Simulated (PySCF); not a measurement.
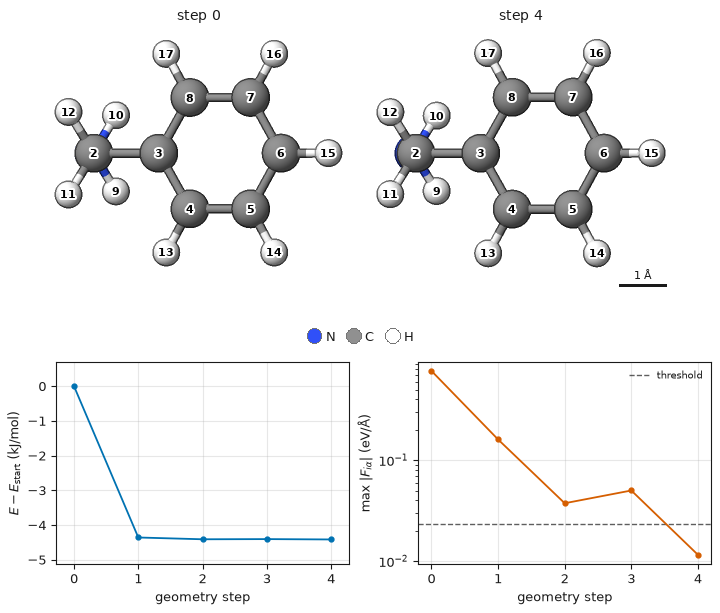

First and last geometry of a relaxation of C$_{7}$H$_{9}$N, with the history of the run. A ball-and-stick model, seen at a tilt.

The start comes from GFN2-xTB.

Level of theory: PBE0-D3(BJ)/def2-SVP geometry optimisation, gas phase in PySCF. 

### Read the history and describe the run.

It converged. The atom that moves furthest after the best rigid fit is the N atom (0.045 Å). By element the largest moves are N 0.045 Å, H 0.041 Å, C 0.025 Å. Near-neighbour distances that change, for instance: C–H 1.080 → 1.093 Å, C–C 1.390 → 1.400 Å, C–H 1.093 → 1.102 Å, C–N 1.460 → 1.454 Å. Among the angles between lasting bonds that change: H–C–H 108.4° → 106.1°, H–N–H 107.3° → 105.3°, N–C–C 113.1° → 115.1°. Over 4 geometry steps the energy falls by 4.41 kJ/mol. Largest force component: 0.77 eV/Å at the start, 0.012 eV/Å at the end. The run took roughly 50 core-seconds on a shared host.
